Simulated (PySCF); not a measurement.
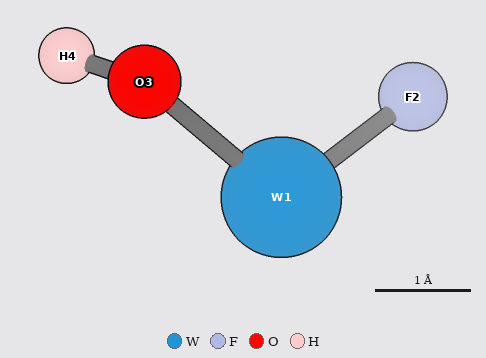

**Figure 1.** The structure (ball-and-stick view, seen at a tilt; atoms are numbered from 1 in the order of the input). Sticks mark near contacts. Bond lengths as drawn: F–W 2.01 Å, H–O 0.96 Å and O–W 2.00 Å.

# Single-point calculation of WFOH

System: WFOH.
Method: RKS-based PBE0, W def2-TZVP with ECP60, F def2-TZVP, O def2-TZVP, H def2-TZVP; non-relativistic Hamiltonian with a scalar-relativistic core potential; density fitting (PySCF 2.14.0).

### The input
```python
from pyscf import gto, scf, dft
mol = gto.M(atom='''
W      0.000000     0.000000     0.000000
F      1.646500     0.000000     1.152900
O     -1.638300     0.000000     1.147200
H     -2.143800     0.735400     1.501100''',
    basis={'W': 'def2-TZVP', 'F': 'def2-TZVP', 'O': 'def2-TZVP', 'H': 'def2-TZVP'},
    ecp={'W': 'def2-TZVP'},
    charge=0, spin=0)
mf = dft.RKS(mol, xc='PBE0')
mf.grids.atom_grid = (50, 194)
aux = {'W': 'def2-universal-JKFIT', 'F': 'def2-universal-JKFIT', 'O': 'def2-universal-JKFIT', 'H': 'def2-universal-JKFIT'}
mf = mf.density_fit(auxbasis=aux)
mf.conv_tol = 1e-08
mf.diis_space = 10
mf.max_cycle = 60
mf.init_guess = 'minao'
mf.verbose = 4
mf.kernel()
```

The script is an equivalent of the set-up of the self-consistent field. The run itself was carried out by a driver, which started from the orbitals of the step before it where there was one and computed the further properties.

Run on 4 threads of Arm Neoverse V1, 24 GiB of memory available, shared host.

Run as:
```bash
OMP_NUM_THREADS=4 python axn.py task.json out
```

### Log
```
init E= -223.551743493201
  HOMO = -0.27876846014749  LUMO = -0.271275090649502  gap/eV = 0.20390
cycle= 1 E= -242.259927381162  delta_E= -18.7  |g|= 1.19  |ddm|= 7.03
  HOMO = -0.186150228910307  LUMO = -0.16094434081263  gap/eV = 0.68589
cycle= 2 E= -237.082653569911  delta_E= 5.18  |g|= 5.03  |ddm|= 2.93
  HOMO = -0.141801947330163  LUMO = -0.0773781249648887  gap/eV = 1.75306
cycle= 3 E= -242.510381027917  delta_E= -5.43  |g|= 0.408  |ddm|= 2.55
  HOMO = -0.248301638427852  LUMO = -0.169771138539303  gap/eV = 2.13692
cycle= 4 E= -242.53706463069  delta_E= -0.0267  |g|= 0.251  |ddm|= 0.855
  HOMO = -0.219085758296275  LUMO = -0.124379344410287  gap/eV = 2.57709
cycle= 5 E= -242.554709567461  delta_E= -0.0176  |g|= 0.0619  |ddm|= 0.325
  HOMO = -0.216998693109853  LUMO = -0.120471592693516  gap/eV = 2.62664
cycle= 6 E= -242.55569571921  delta_E= -0.000986  |g|= 0.0317  |ddm|= 0.0674
  HOMO = -0.217675378402906  LUMO = -0.120918984213005  gap/eV = 2.63288
cycle= 7 E= -242.556104337914  delta_E= -0.000409  |g|= 0.0171  |ddm|= 0.0558
  HOMO = -0.218054376585856  LUMO = -0.12102688371333  gap/eV = 2.64025
cycle= 8 E= -242.556302402104  delta_E= -0.000198  |g|= 0.00587  |ddm|= 0.0541
  HOMO = -0.21826315663307  LUMO = -0.121041850474596  gap/eV = 2.64553
cycle= 9 E= -242.556339937312  delta_E= -3.75e-05  |g|= 0.00239  |ddm|= 0.0297
  HOMO = -0.217988893849641  LUMO = -0.120763700620104  gap/eV = 2.64563
cycle= 10 E= -242.556345135826  delta_E= -5.2e-06  |g|= 0.000948  |ddm|= 0.00749
  HOMO = -0.217871333714502  LUMO = -0.120624667742639  gap/eV = 2.64622
cycle= 11 E= -242.556347687501  delta_E= -2.55e-06  |g|= 0.00059  |ddm|= 0.00494
  HOMO = -0.217826739562174  LUMO = -0.120547666113698  gap/eV = 2.64710
cycle= 12 E= -242.556350838033  delta_E= -3.15e-06  |g|= 0.000405  |ddm|= 0.00813
  HOMO = -0.21781898916995  LUMO = -0.120535665187991  gap/eV = 2.64721
cycle= 13 E= -242.556352186494  delta_E= -1.35e-06  |g|= 0.000305  |ddm|= 0.00444
  HOMO = -0.217815651465669  LUMO = -0.120532222497448  gap/eV = 2.64722
cycle= 14 E= -242.556353524167  delta_E= -1.34e-06  |g|= 0.000247  |ddm|= 0.00513
  HOMO = -0.21781609962806  LUMO = -0.120535164100792  gap/eV = 2.64715
cycle= 15 E= -242.556354277968  delta_E= -7.54e-07  |g|= 0.000222  |ddm|= 0.0032
  HOMO = -0.21781926513655  LUMO = -0.120541810738391  gap/eV = 2.64705
cycle= 16 E= -242.5563559859  delta_E= -1.71e-06  |g|= 0.000161  |ddm|= 0.00938
  HOMO = -0.217783188441234  LUMO = -0.120498652710262  gap/eV = 2.64725
cycle= 17 E= -242.556357066882  delta_E= -1.08e-06  |g|= 8.3e-05  |ddm|= 0.0111
  HOMO = -0.217775111604362  LUMO = -0.120496106845903  gap/eV = 2.64710
cycle= 18 E= -242.55635720262  delta_E= -1.36e-07  |g|= 5.73e-05  |ddm|= 0.00348
  HOMO = -0.217773104552902  LUMO = -0.120496735512084  gap/eV = 2.64702
cycle= 19 E= -242.556357233329  delta_E= -3.07e-08  |g|= 4.06e-05  |ddm|= 0.00132
  HOMO = -0.217767318705861  LUMO = -0.120491029925947  gap/eV = 2.64702
cycle= 20 E= -242.556357246169  delta_E= -1.28e-08  |g|= 3e-05  |ddm|= 0.000879
  HOMO = -0.217767482941221  LUMO = -0.120490210787764  gap/eV = 2.64705
cycle= 21 E= -242.556357250647  delta_E= -4.48e-09  |g|= 1.59e-05  |ddm|= 0.000423
  HOMO = -0.217771473070258  LUMO = -0.120493655662707  gap/eV = 2.64706
```

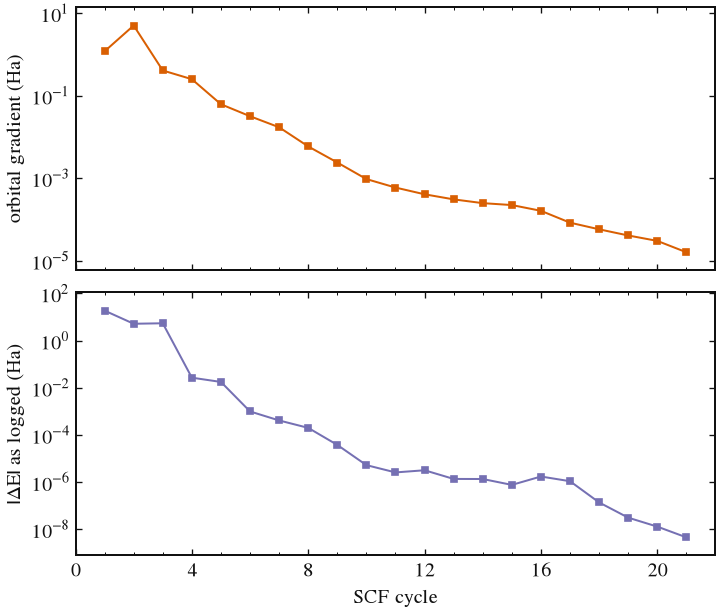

**Figure 2.** Convergence of the self-consistent field: orbital gradient and size of the energy change against the SCF cycle. The residual comes down, with one marked jump up, by a factor of about 4, at step 2.

```
Extra cycle  E= -242.556357251728  delta_E= -1.08e-09  |g|= 1.55e-05  |ddm|= 0.000118
converged SCF energy = -242.556357251728
```

### Key numbers

```csv
quantity,value
outcome,converged
SCF energy,−242.556357 hartree
wall time,7.1 s (CPU time 22 s)
peak memory,0.49 GiB
```
